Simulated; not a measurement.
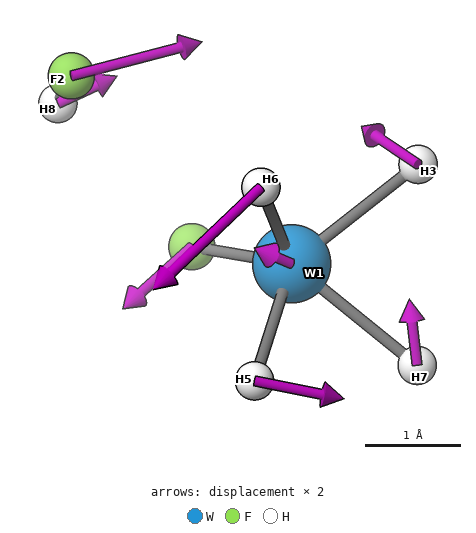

This is a relaxation of WH5F2 (multiplicity 2). The starting structure is drawn; purple arrows show the displacements, 2 times their true length. The two geometries are superimposed by the best rigid fit.

Style: ball-and-stick. Shown from a free direction.

The run was meant to prepare an end point of a later path (reaction) calculation, from a guessed geometry; whether the relaxed structure still is that end point isn't judged here.

All numbers below come from an electronic-structure code, UKS PBE/def2-mTZVP. Settings: collinear spin; force threshold 0.03 eV/Å; at most 50 steps.

> What happened in the run?

After 11 accepted moves (13 points after the start) the energy has fallen by 2.38 kcal/mol. The largest force component goes from 0.44 to 0.03 eV/Å. The line search rejected the trial steps at points 2, 11 of the run, counted from 0. The forces were under the threshold at step 4 (counted from 0), but the run went on from there. The largest move after the best rigid fit is that of an H atom, 0.82 Å. Largest moves by element: H 0.82 Å, F 0.74 Å, W 0.26 Å. Near-neighbour distances that change, for instance: F–W 3.048 → 2.543 Å, H–W 3.124 → 2.837 Å, F–H 0.935 → 0.949 Å, F–W 1.877 → 1.886 Å. Bond angles that change, for instance: H–W–H 75.5° → 110.7°, H–W–H 77.0° → 62.0°, F–W–H 123.8° → 116.0°. The run took 20 s on 4 threads of Arm Neoverse V1, with other jobs on the host, peak memory 0.19 GiB.
